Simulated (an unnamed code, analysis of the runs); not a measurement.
# Scatterers in a linear Nb chain, part 3 of 5

Wanted: T(E), conductance and thermopower of the chain with each of a few defects.

unnamed code; DFT PBE, plane waves, PAW; relaxation of a chain's period (the session's first sound run).

So far, conductance of the lead as this run defines it (G₀): step 3 (bands of the perfect wire) 6.00.

**5. Transmission, 13 atoms, defect H set into the chain**

This step: DFT PBE, plane waves, PAW; transmission of a junction in a chain (unnamed code).

The cell is now read as a scatterer between two semi-infinite leads, named by two sites one period apart. The scattering states in its self-consistent potential are matched to the leads' states at each energy. One point across is taken, as for a wire in vacuum.

input.yaml reads:

```yaml
crystal:
  lattice:
    - [7.5, 0.0, 0.0]
    - [0.0, 7.5, 0.0]
    - [0.0, 0.0, 28.2521327604]
  atoms:
    - { symbol: Nb, position: [0.5, 0.5, 0.0] }
    - { symbol: Nb, position: [0.5, 0.5, 0.081402506] }
    - { symbol: Nb, position: [0.5, 0.5, 0.162805011] }
    - { symbol: Nb, position: [0.5, 0.5, 0.244207517] }
    - { symbol: Nb, position: [0.5, 0.5, 0.316901308] }
    - { symbol: Nb, position: [0.5, 0.5, 0.4067794332] }
    - { symbol: Nb, position: [0.5, 0.5, 0.4772151831] }
    - { symbol: Nb, position: [0.5, 0.5, 0.5990680748] }
    - { symbol: Nb, position: [0.5, 0.5, 0.6698738543] }
    - { symbol: Nb, position: [0.5, 0.5, 0.755792483] }
    - { symbol: Nb, position: [0.5, 0.5, 0.837194989] }
    - { symbol: Nb, position: [0.5, 0.5, 0.918597494] }
    - { symbol: H, position: [0.5, 0.5, 0.5381495815] }
kpoints:
  mp_grid: { grid: [1, 1, 5] }
scf:
  occupations: { method: fermi_dirac, width: 0.05 }
hamiltonian:
  xc: pbe
output:
  transmission:
    e_range: [-2, 2]
    de: 0.035
    kmesh: [1, 1]
    reduced_basis: true
    leads: [[11, 0]]
  dos: { projected: true, e_range: [-4, 3] }
  write_potential: true
  write_density: true
  volumetric_format: npy
  elf: true
```

Command:

```sh
dft run input.yaml --threads 4 --pin off --max-ram 8192MiB --backend cpu --events-out ev --progress --plain --runs-dir out
```

Numbers of over 12 decimals in the logs are rounded to 6 here.

The program printed:

```text
[...]
Crystal: 13 atoms, lattice volume = 1589.182 Å³
Basis set: ecut = 420 eV, 31095 PW (Γ)
Bands: 95, of which v1, the nominal top of the filled ones, is band 79 counted from 1 (78 counted from 0)
Symmetry: 8 space group operations
[...]
k-points: 3 of 5 (time reversal used)
[...]
SCF iter   1: F=—  HF=-54597.831688 eV  |F-HF|=—  |Δ(HF+E_count)|=         —  Δρ=3.22e-2  dr2=3.56e2  ethr=1.77e-3  ⟨swp⟩=14.7  Hψ=1397  notcnv=0
[...]
SCF iter  18: F=-54591.635219 eV  HF=-54591.635219 eV  |F-HF|=3.54e-8  |Δ(HF+E_count)|=   1.79e-9  Δρ=8.65e-7  dr2=4.20e-8  ethr=6.37e-11  ⟨swp⟩=36.3  Hψ=999  notcnv=0
SCF 1 converged in 18 iterations: F = -54591.635219 eV  dr2 = 4.20e-8
[...]
transmission: 35 of 210 steps passed
transmission: 70 of 210 steps passed
[...]
transmission: 210 of 210 steps passed
WARN: The output density's exchange-correlation potential varies sharply where the density is thin. Do not read a vacuum level from v_tot or v_xc, or from such a field of the output density. On a cell that repeats whose density bears no net charge and no dipole along the vacuum's axis use v_es (v_loc + v_h of the components); under efield.dipole_correction with no amplitude use v_es + v_field, which holds any externa [...]
SCF converged after 18 iterations
Free energy (F): -54591.635219 eV
[...]
Internal energy: -54591.374983 eV  (E = F + TS)
E sigma→0 (E₀):  -54591.505101 eV
Entropy (-TS):   -0.260237 eV (-20.018 meV/atom)
Fermi energy:    -0.977035 eV
[...]
--- Band table (eV) ---
  k-point 0: bands = [... 75 lower, -1.1827, -1.0762, -1.0402, -0.9973, -0.9267, -0.8864, -0.7439, -0.7439, ... 12 higher]
  k-point 1: bands = [... 75 lower, -1.1727, -1.0600, -1.0523, -1.0153, -0.9100, -0.8713, -0.7162, -0.7162, ... 12 higher]
  k-point 2: bands = [... 75 lower, -1.1543, -1.0905, -1.0427, -0.9565, -0.8880, -0.8511, -0.6824, -0.6708, ... 12 higher]
--- Transmission ---
  basis      : 497 plane waves across, 35 finite elements along
  points     : 1, standing for a mesh of 1 x 1
[...]
crystal 0  : Nb1, at the sites [11, 0], period 2.2998 Å, over 16.10 Å; its Hamiltonian steps by up to 32.1 meV: too much for a lead, lay more layers or, if its atoms are ordered, name the step of that order
[...]
filled         : 22.2 meV under the level at which it is neutral
    channels       : 6.000000e0 a spin
[...]
junction   : crystal 0 to crystal 0, 0.45 to 26.40 Å
    transmission   : 7.366317e-1 a spin
    error estimate : 3.437378e-4 a spin from the reduction of the transverse basis, at the most 2.518080e-3 at 1.885000 eV
    conductance    : 9.3709e13 S/m² at 300 K (9.2716e13 on every other energy)
    error estimate : 1.1 % from the energy spacing and 0.0 % from band edges of the leads and from resonances (wavevectors taken as independent; lower de), 0.0 % from the reduction of the transverse basis, 35.0 % from the steps of its leads' Hamiltonians or their offsets (lay more layers), 12.1 % from the distance to neutral
    resistance     : 9.4613e-3 Ω µm² beyond half of each lead's own
```

Elapsed: 40 s, on 4 threads of Intel Xeon Platinum 8375C at 2.90GHz (Ice Lake), shared host; peak memory 2.3 GiB; 2.5 min of CPU time.

Numbers from this step:

```yaml
energy_at_zero_smearing: -54591.5051 eV
transmission_at_the_energy_nearest_the_fermi_level_one_spin: 0.7366
step_of_the_lead_s_hamiltonian: 32.1 meV
conductance_of_the_junction: 0.6803 G₀
```

Transmission, one spin against energy, zero at the Fermi level:

```tsv
energy (eV)	transmission, one spin
-2.000	0.991
-1.790	0.771
-1.615	0.422
-1.405	0.500
-1.300	0.556
-1.195	0.449
-0.985	0.289
-0.810	0.259
-0.600	0.253
-0.390	0.266
-0.215	0.498
-0.075	0.878
-0.005	0.737
0.205	0.240
0.415	0.209
0.590	0.209
0.800	0.227
1.010	0.269
1.185	0.345
1.395	0.561
1.605	1.12
1.815	1.88
```

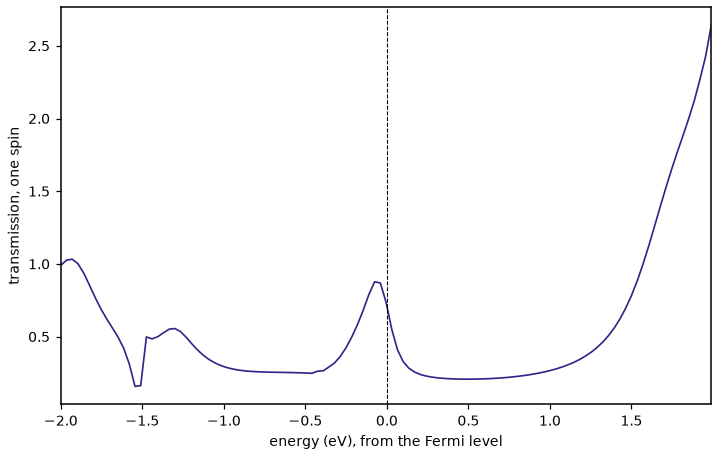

Transmission, one spin, plotted against energy.

Table of open channels of the lead, one spin by energy, zero at the Fermi level:

```tsv
energy (eV)	open channels of the lead, one spin
-2.000	3
-1.510	3
-0.985	4
-0.495	4
-0.005	6
0.485	6
1.010	6
1.500	6
```

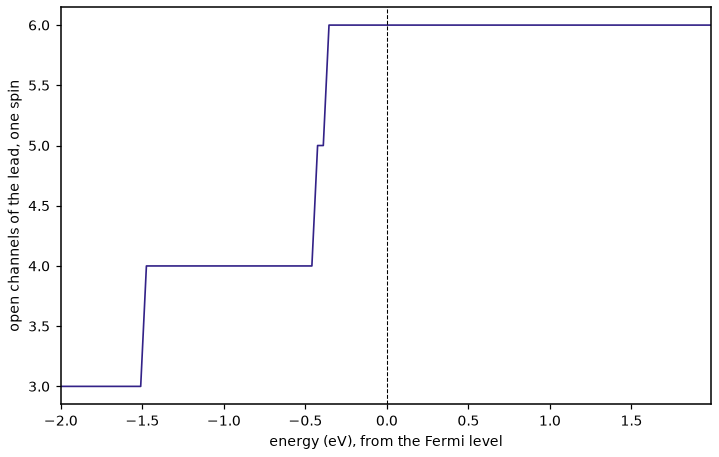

Open channels of the lead, one spin against energy.

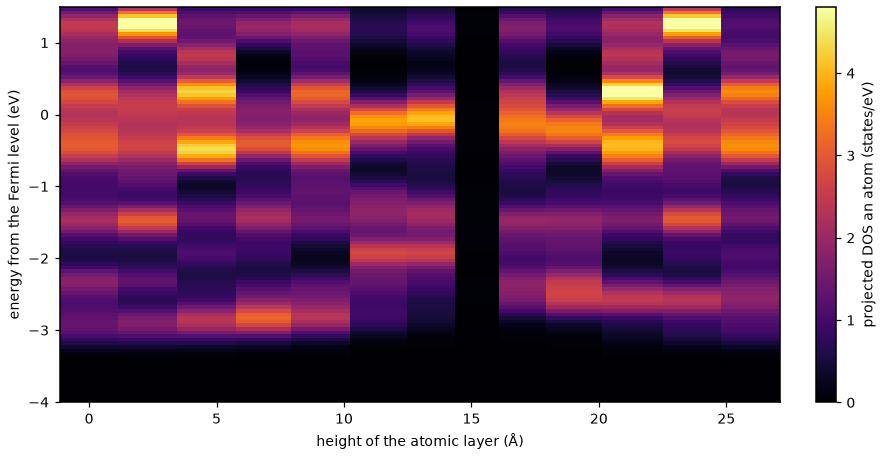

Projected DOS an atom over height of the atomic layer and energy from the Fermi level. Layers: Nb Nb Nb Nb Nb Nb Nb H Nb Nb Nb Nb Nb (hydrogen named only where alone); broadened by a Gaussian of 0.15 eV, since few k-points sample the long cell.

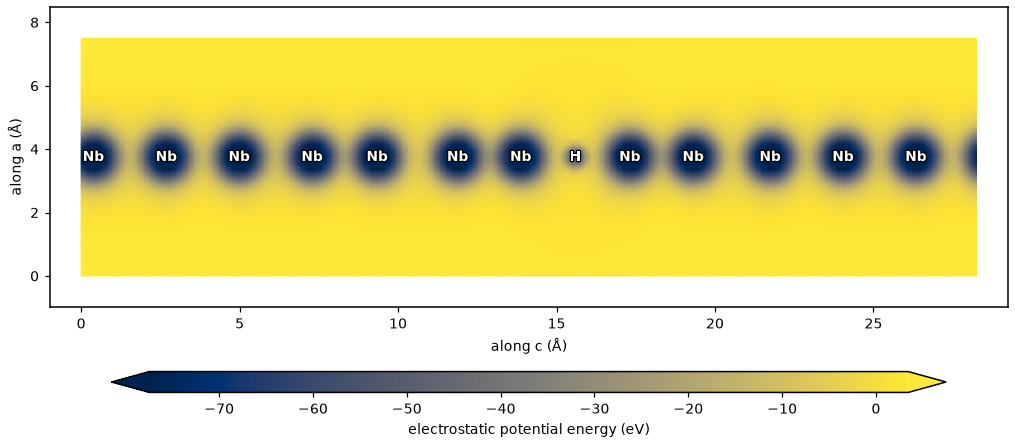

Electrostatic potential energy in the ca plane at fractional y = 0.500, with atoms of Nb and H within 0.2 Å of it. With pseudopotentials it is smooth inside the atoms' cores, unlike the true potential.

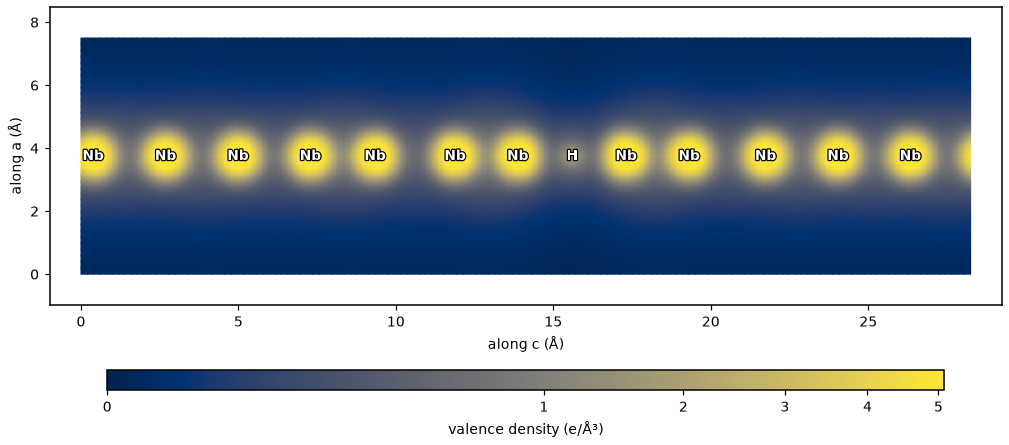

Valence density in the ca plane at fractional y = 0.500, with atoms of Nb and H within 0.2 Å of it. It is the smooth field of the valence electrons, not physical close to the nuclei. The colour scale is stretched toward low values.

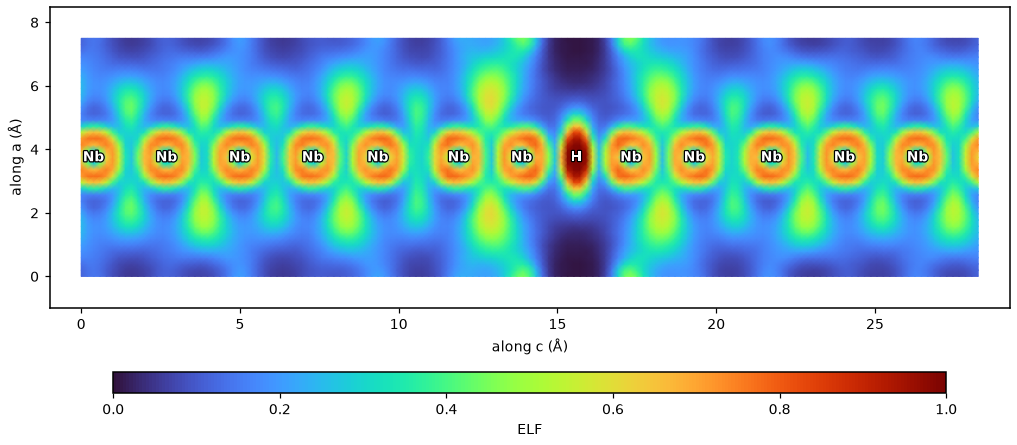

ELF in the ca plane at fractional y = 0.500, with atoms of Nb and H within 0.2 Å of it. It is the smooth field of the valence electrons, not physical close to the nuclei.

By hand: the program gives 9.3709 × 10^13 S/m² over the cell's cross-section of 56.25 Å² = 5.625 × 10^-19 m², so one cell conducts 5.271 × 10^-5 S. Divided by G0 = 2e²/h = 7.748 × 10^-5 S this is 0.680 G0, a resistance of 19.0 kΩ.

The conductance is 0.680 G₀, with 6 channels a spin open in the lead. The lead's Hamiltonian steps by 32.1 meV, which the program calls too much for a lead. The largest term of the program's error estimate is 35 %.

**6. Conductance and thermopower from T(E), 13 atoms**

This step: Landauer integrals over the computed T(E), interpolated linearly between its energies (analysis of the runs above).

Conductance and thermopower are moments of T(E) over the thermal window; sliding the window along E stands for a gate that leaves T(E) rigid.

This step gave:

| Item | Value |
| --- | --- |
| conductance at 300 K, interpolated from T(E) | 0.6777 G₀ |
| thermopower at 300 K | 32.91 μV/K |
| Lorenz number over L0 | 0.8429 |

T(E) held rigid; rough near sharp steps of T(E). Conductance at 300 K against shift of the leads' level:

```tsv
shift of the leads' level (eV)	conductance at 300 K (G₀)
-1.50	0.322
-1.25	0.507
-1.00	0.298
-0.75	0.257
-0.50	0.252
-0.25	0.438
0.00	0.678
0.25	0.230
0.50	0.208
0.75	0.221
1.00	0.268
1.25	0.395
1.50	0.795
```

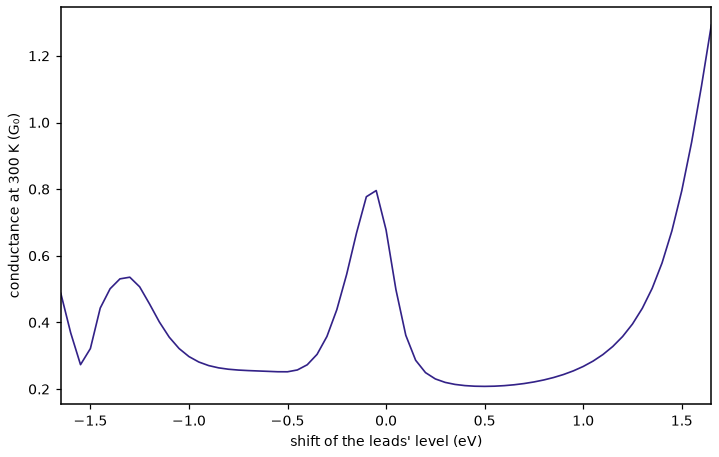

Conductance at 300 K, plotted against shift of the leads' level.

T(E) held rigid; rough near sharp steps of T(E). The thermopower at 300 K by shift of the leads' level:

```tsv
shift of the leads' level (eV)	thermopower at 300 K (μV/K)
-1.50	-44.0
-1.25	11.7
-1.00	9.94
-0.75	1.16
-0.50	-1.47
-0.25	-31.1
0.00	32.9
0.25	9.43
0.50	-0.0261
0.75	-3.56
1.00	-8.02
1.25	-15.7
1.50	-24.5
```

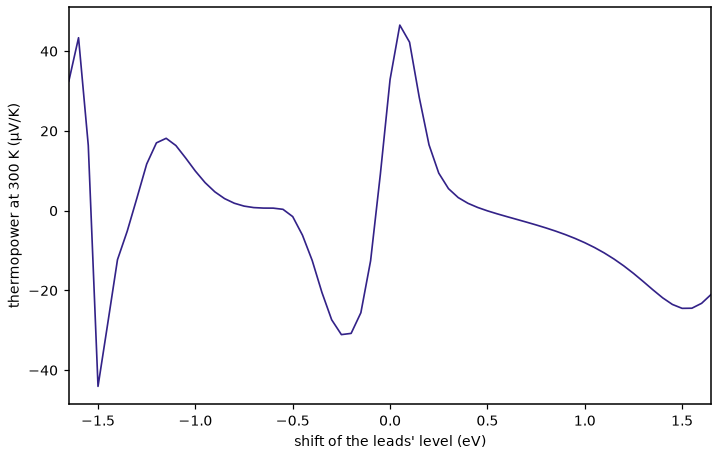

Thermopower at 300 K against shift of the leads' level.

The two levels move by half the bias each and T(E) is held rigid. Table of current from the zero-bias T(E) by bias:

```tsv
bias (V)	current from the zero-bias T(E) (μA)
0.000	0
0.100	5.17
0.200	9.90
0.300	14.0
0.400	17.3
0.500	20.2
0.600	22.6
0.700	24.7
0.800	26.6
0.900	28.4
1.000	30.2
1.100	32.0
1.200	33.8
1.300	35.6
1.400	37.4
1.500	39.3
1.600	41.1
1.700	43.0
1.800	45.0
1.900	47.0
2.000	49.2
```

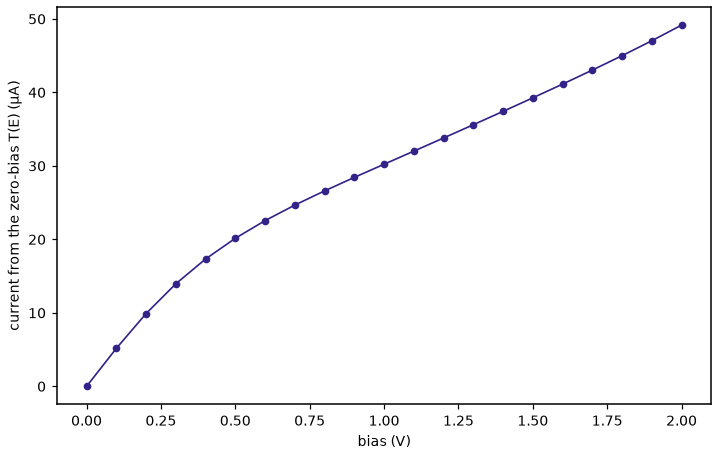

Current from the zero-bias T(E), plotted against bias.

By hand, Mott's formula: S = −(π²k²T/3e) d ln T/dE, and π²k²T/3e = 7.33 μV/K × eV at 300 K. The computed T is 0.878 at -0.075 eV and 0.410 at +0.065 eV, so d ln T/dE ≈ -5.44 per eV and S ≈ 39.9 μV/K, against 32.9 from the integrals.

The thermopower is 32.9 μV/K. The Lorenz ratio is 0.84, where the Wiedemann-Franz law gives 1. Moving the level by up to 0.1 eV either way gives -13 to 47 μV/K.

(Continued in part 4 of 5.)

[Logs are printed without paths, hosts, clocks, repeated set-up lines and the standing remarks that a program may print on its own settings, such as how far it seeks lower states.]

[Hosts, paths, dates, database ids (printed as entryN), source tags and the programs' standing remarks are cut or masked in the printed files.]
